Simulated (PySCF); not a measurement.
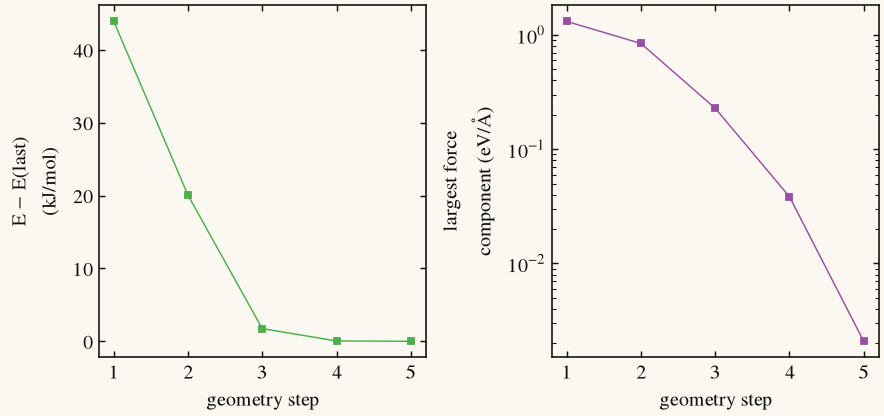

History of a geometry optimisation. The run: AcH4- molecule (charge −1), by RKS-based PBE0, Ac Stuttgart RSC 1997 with ECP60, H def2-TZVP; non-relativistic Hamiltonian with scalar-relativistic core potentials; density fitting in PySCF 2.14.0. The start has point group D4h, which is kept. A held symmetry can leave a saddle point.

The optimisation met its thresholds at geometry 5, counting the start as the first. The energy fell by about 44 kJ/mol from the first step to the last. The largest force component goes from about 1.3 eV/Å at the start to 2.1 × 10⁻³ eV/Å at the end.

Run time: the PySCF run behind this (5 atoms in its input) needed 13 s (wall time) on 4 threads (processor not recorded).
